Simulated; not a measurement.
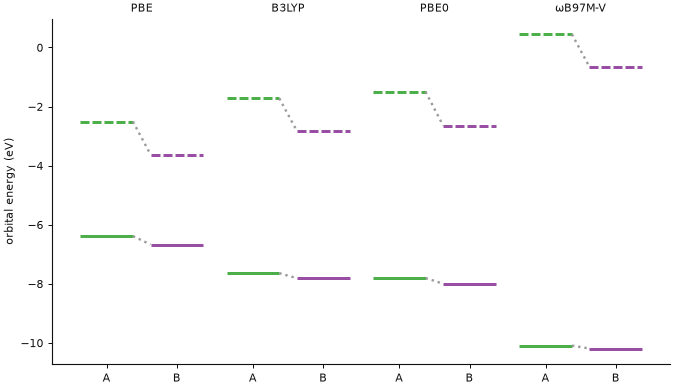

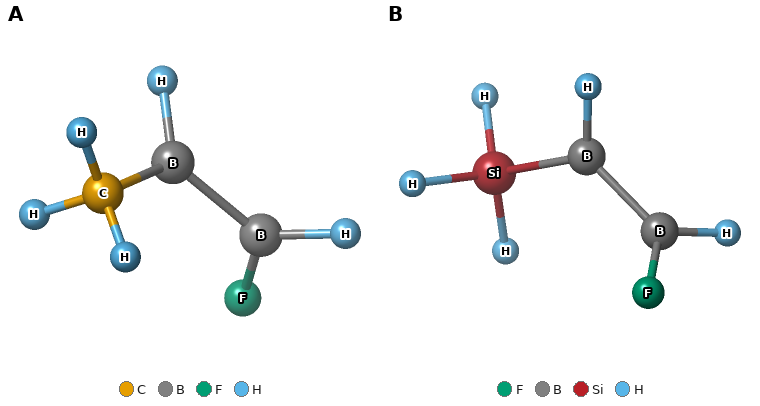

One change: A, CH₅B₂F (SMILES CBBF), becomes B, B₂SiH₅F (SMILES FBB[SiH3]). CH₃ on B is replaced by SiH₃. HOMO (solid) and LUMO (dashed) computed in def2-TZVPP at PBE0-D4/def2-TZVP geometries, both minima by their frequencies, gas phase. Empty levels above zero depend strongly on the basis.

What does the change do to HOMO and LUMO?

PBE: the HOMO falls by 0.28 eV, the LUMO falls by 1.11 eV, and the separation goes from 3.88 to 3.05 eV. B3LYP: the HOMO falls by 0.17 eV, the LUMO falls by 1.10 eV, and the separation goes from 5.92 to 4.99 eV. PBE0: the HOMO falls by 0.19 eV, the LUMO falls by 1.15 eV, and the separation goes from 6.31 to 5.35 eV. ωB97M-V: the HOMO falls by 0.10 eV, the LUMO falls by 1.11 eV, and the separation goes from 10.54 to 9.53 eV.

Do the functionals agree on the effect?

They agree on the direction for both levels; the HOMO shift lies between −0.28 and −0.10 eV and the LUMO shift between −1.15 and −1.10 eV, while the separations themselves differ by up to 6.7 eV between functionals.

Caveats: one conformer of each flexible molecule.
